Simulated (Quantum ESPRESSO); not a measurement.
# CCl: electron bands

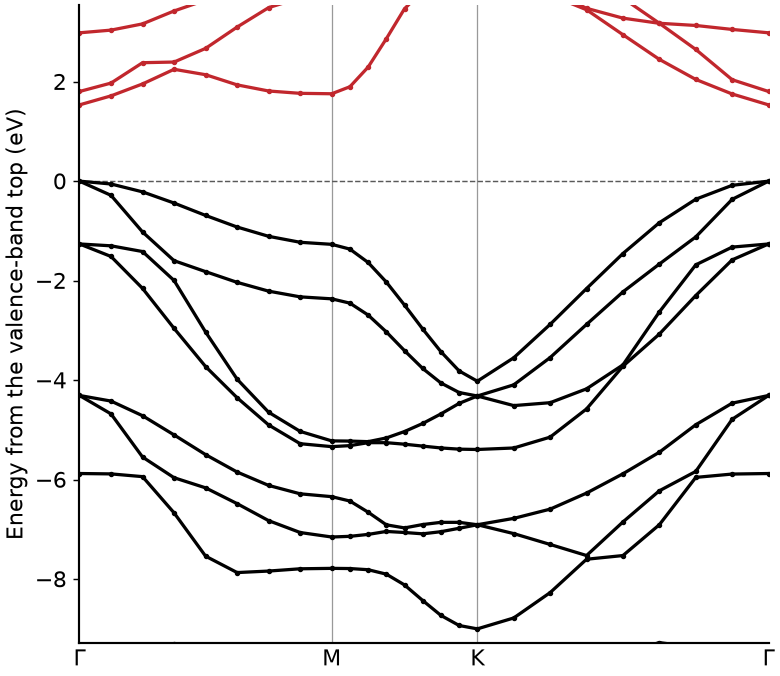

A single layer of CCl with a hexagonal cell, 4.0 Å from its lowest to its highest nuclei, a = 2.909 Å in the plane. These bands were taken from a PBE calculation by Quantum ESPRESSO (a plane-wave cutoff of 1007 eV). Dots are the computed points. Zero is the top of the valence band.

Both band edges lie at Γ on this path. The smallest gap on the path, 1.53 eV, is a vertical one to within 0.01 eV. The uppermost set of filled bands, seven in number, spans 9.0 eV on these lines. PBE as a rule gives too small a gap, so the measured one is probably larger.

Wall times in the study that this comes from, which may hold more runs than are used here (Quantum ESPRESSO's pw.x, PBE, CCl, 4 atoms, cutoff 74 Ry), all on 4 MPI ranks of Arm Neoverse V1, shared host:

| run | k-mesh | wall time |
| --- | --- | --- |
| SCF | 12×12×1 | 14 s |
| bands at fixed density | – | 7.4 s |

Each time is that of one step. Some steps read the files of earlier runs, which need not all be listed here.

[This study's Quantum ESPRESSO runs used version 7.5.]
